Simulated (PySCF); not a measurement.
## Electronic structure of C5H11ClSSi in real space

The calculation's input:

```
{"job": {"kind": "nmr", "xc": "PBE0", "basis": "pcSseg-1"}, "charge": 0, "multiplicity": 1}
C      2.577375     0.133230     0.106628
C      1.278901    -0.281340     0.699537
S      1.038472    -1.793680     1.244503
C      0.203814     0.751527     0.782750
C     -1.011329     0.399246    -0.084059
C     -0.637398     0.347479    -1.551860
Si    -2.004677    -1.155348     0.484168
Cl    -2.165353     1.776907     0.136224
H      3.270715    -0.702322     0.061961
H      2.420197     0.532422    -0.896011
H      3.018122     0.931416     0.705743
H     -0.133677     0.829527     1.820001
H      0.595724     1.726118     0.476480
H     -0.150096     1.268704    -1.872923
H      0.038533    -0.489408    -1.723268
H     -1.524417     0.199993    -2.163372
H     -2.016167    -1.155895     1.940320
H     -3.349814    -0.944960    -0.052658
H     -1.458727    -2.364367    -0.121626
```

Command:

```sh
OMP_NUM_THREADS=1 python probes_run.py task.json out
```

Geometry: GFN2-xTB.

Level of theory: PBE0/pcSseg-1, SCF density, gas phase, non-relativistic (PySCF 2.14.0).

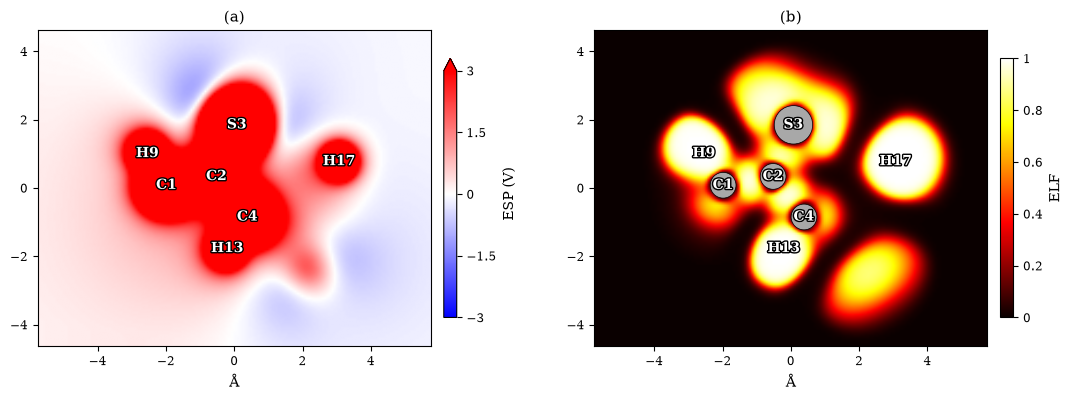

Figure 1. (a) molecular electrostatic potential; (b) electron localisation function on the plane of atoms C2, C1 and H9. Grey discs cover the atomic cores in the ELF map.

Question: What do the fields say about this system?

Answer:
- Atoms in the plane: C, S and H.
- C–C (1.49 Å): the ELF peaks at about 0.95 between the atoms: a covalent bond.
- C–S (1.63 Å): the ELF peaks at about 0.90 between the atoms, as expected for localised, covalent bonding.
- C–H (1.09 Å): the ELF climbs to about 1 towards the hydrogen, as it does in any bond to H: an ordinary covalent bond to hydrogen.
- The ELF also peaks beside Cl8 and S3, away from the bonds: lone-pair regions.
- In this plane, outside the dense part of the molecule, the potential is most negative (−1.0 V) near S3.

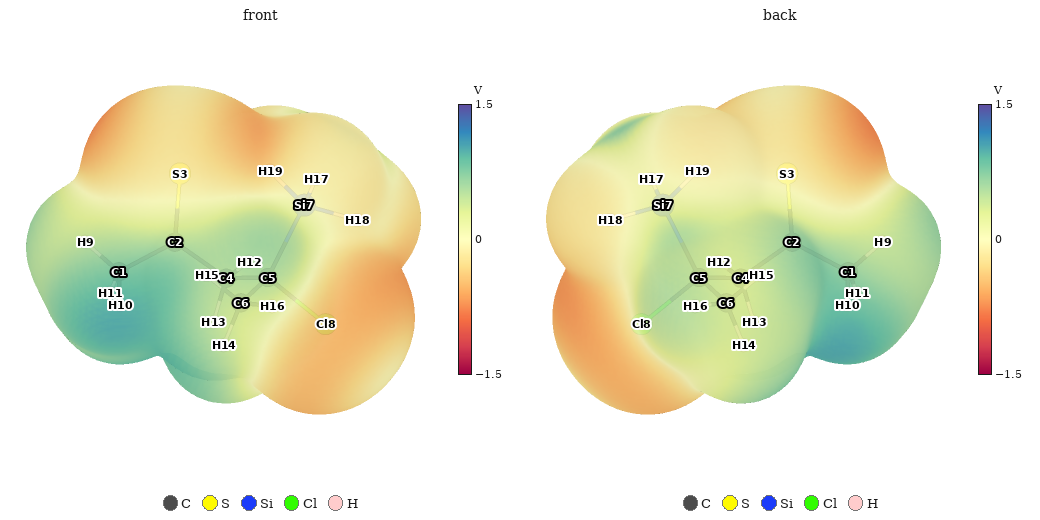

Figure 2. The electrostatic potential painted on the density surface at 0.001 e/bohr³, seen from the front and from behind; the colour scale runs from red (negative) to blue (positive).

Question: Which sites attract a positive test charge, and which a negative one?

Answer: A positive charge is drawn to the negative regions and a negative charge to the positive ones. The most negative region (about −0.7 V) lies over S3 and Cl8, the most positive (about +1.0 V) over H10 and H11.

Question: How polar is the molecule by this calculation?

Answer: Its dipole moment is 2.64 D.

Run time: the PBE0/pcSseg-1 NMR shielding run behind this (19 atoms in its input) took 1.8 min of wall time on one thread of Arm Neoverse N1, with a peak memory of 1.1 GiB. The host was shared with other jobs.
